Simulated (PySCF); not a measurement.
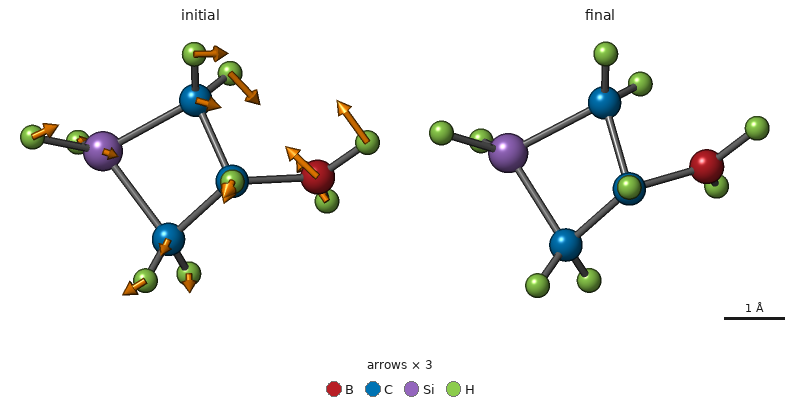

The structure of C3H9BSi before (left) and after (right) a relaxation, at one scale. The orange arrows give the displacements, magnified 3 times.

A ball-and-stick model, seen face on.

The start comes from GFN2-xTB. Its atoms were then displaced at random by about 0.01 Å.

Computed with PySCF 2.14.0, density-fitted response routines, PBE0-D3(BJ)/def2-SVP geometry optimisation, gas phase. 

> What changed between the two?

After 7 geometry steps the energy has fallen by 26.5 kJ/mol. An H atom moves most after the best rigid fit: 0.31 Å. By element the largest moves are H 0.31 Å, B 0.25 Å, C 0.15 Å, Si 0.10 Å. Near-neighbour distances that change, for instance: B–C 2.422 → 2.028 Å, B–H 1.143 → 1.210 Å, B–C 1.572 → 1.531 Å, C–Si 1.859 → 1.900 Å. Among the angles between lasting bonds that change: B–C–C 100.8° → 80.4°, C–C–Si 91.1° → 85.4°, B–C–H 113.8° → 117.7°. The run took 35 s on 1 thread of Arm Neoverse V2, with other jobs on the host.
